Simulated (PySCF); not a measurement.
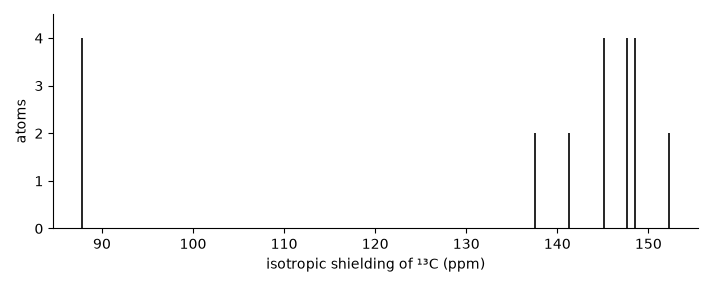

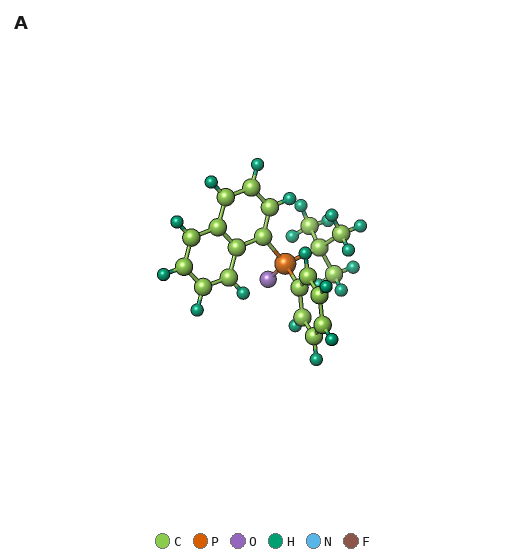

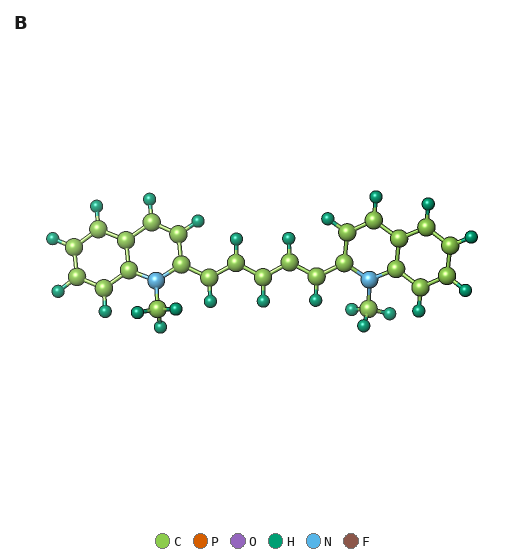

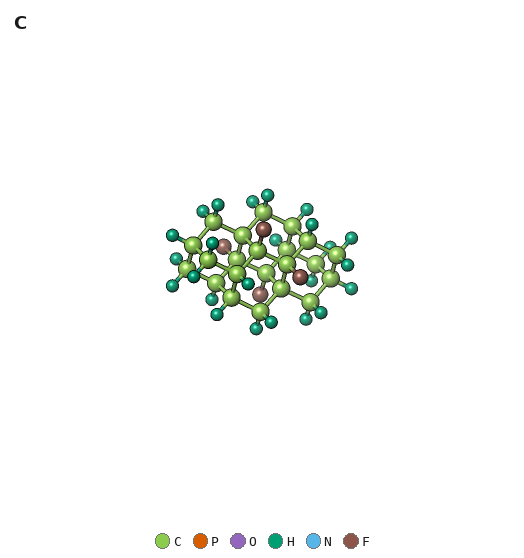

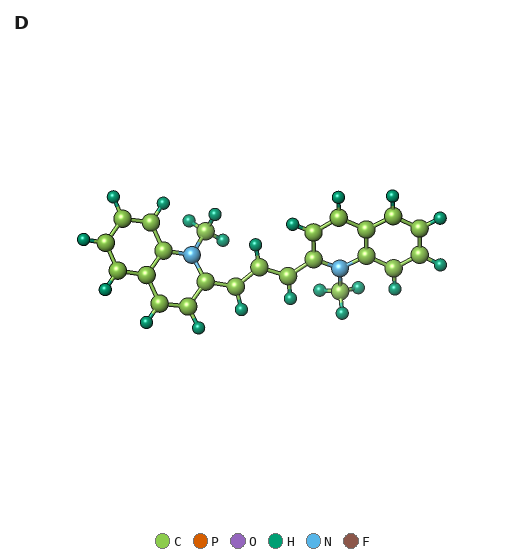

The sticks are computed shieldings of one of the molecules, for one fixed geometry (GFN2-xTB) with near-equal lines merged to their mean. Low shielding means a high chemical shift. Method: GIAO KT3/pcSseg-1 NMR shielding, non-relativistic, gas phase (PySCF 2.14.0).

Which molecule gives this pattern?

C, `F[C@]12[C@@H]3C[C@H]4C[C@H]5[C@@H]3C[C@]36C[C@H]7C[C@H]([C@H]8C[C@]1(C4)[C@]5(F)[C@]3(F)[C@H]8C7)[C@@]62F`. Its 22 C atoms give lines at 87.9 (4 atoms), 137.6 (2 atoms), 141.2 (2 atoms), 145.1 (4 atoms), 147.7 (4 atoms), 148.6 (4 atoms), 152.2 (2 atoms) ppm.

The geometry is semi-empirical. Around P such bond lengths and angles can be off by a tenth of an ångström or more and by several degrees, and values that hang on the shape move with them.

Time and hardware: 4 timed runs behind this (KT3/pcSseg-1 NMR shielding; inputs of 43 to 50 atoms) took 57 s to 2.1 min of wall time each, on 1 to 2 threads of Arm Neoverse N1 or Intel Xeon at 2.7 GHz. The hosts were shared with other jobs, which can slow a run.
